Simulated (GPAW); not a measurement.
# Pb chain with CO on top of one atom: current against bias, fitted and tested on a withheld row

System: Pb chain with CO on top of one atom, 13 Pb, 1 C and 1 O in the cell. Cell as run: a = 9.000, b = 9.000, c = 37.700 Å, angles 90.0, 90.0, 90.0°, 15 atoms. From the study “Ballistic transport through a Pb chain with CO on top of one atom, from relaxation to T(E)”.

Method: GPAW LCAO, PAW setups; relaxation of the junction within the symmetry of its start, lead ends held; GPAW LCAO, PAW setups; Landauer transmission from Green's functions with principal layers (ASE), zero bias (GPAW 26.7.0). Settings shared by all rows: DZP basis, PBE, grid spacing 0.18 Å, smearing width 0.1 eV, energies (-2, 2, 0.025) eV, broadening 0.0001 eV, 1×1×2 SCF mesh, 13 k-points along the leads, period 8.7 Å, temperature 300 K. The leads kept an estimated spacing and the cell its length, so the junction may be under some tension or compression. The geometry comes from the orbital basis, which tends to overbind, and kept the symmetry of the start, so a structure of lower symmetry may lie lower. Spin-orbit coupling is left out, which matters for the heavy atoms here. The currents use the zero-bias T(E) throughout, which holds only while the bias is small against the distance to the nearest feature.

Current through one cell, from the zero-bias transmission. not self-consistent under bias; the bias window is split evenly.

The table, with one value held back:

```csv
bias (V),current (μA)
0.1,17.0
0.2,34.0
0.5,84.4
1,164.8
1.5,?
2,294.2
```

**Question.** Choose a law, fit it, and give the withheld current (bias = 1.5 V).

**Law.** With a transmission fixed at zero bias and a window split evenly, the current is odd in the bias: the first term is the conductance and the next ones follow the change of the transmission across the window. In symbols, I = c1 V + c3 V³ + c5 V⁵, with current in μA.

**Fit.** Least squares on 5 rows gives c1 = 170.118, c3 = -5.174 and c5 = -0.14513.

```csv
bias (V),computed,fit,computed − fit
0.1,17.0,17.01,-0.01
0.2,34.0,33.98,0.02
0.5,84.4,84.41,-0.01
1,164.8,164.80,0.00
2,294.2,294.20,0.00
```

In this fit the linear term is a conductance of 2.2 G₀ (G₀ = 77.48 μS).

**Prediction.** At bias = 1.5 V the law predicts 236.61 μA. The computed value is 232.2 μA, 4.41 below the prediction (1.9 % of it). The row lies between fitted rows, so this is an interpolation.

So the prediction fails: the law follows the fitted rows but not this one.

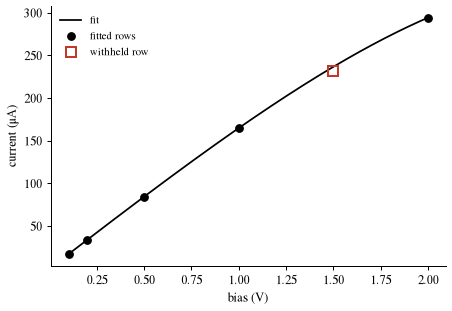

The rows, the fitted law and the withheld row.

The run (GPAW, transmission, PBE, LCAO, Pb13CO, 15 atoms, k-mesh 1×1×2, basis dzp, transverse mesh 1×1) took 1.8 min on 1 thread of Intel Xeon Platinum 8488C (Sapphire Rapids), shared host.

[Logs are printed without paths, hosts, clocks, repeated set-up lines and the standing remarks that a program may print on its own settings, such as how far it seeks lower states.]

[Hosts, paths, dates, database ids (printed as entryN), source tags and the programs' standing remarks are cut or masked in the printed files.]
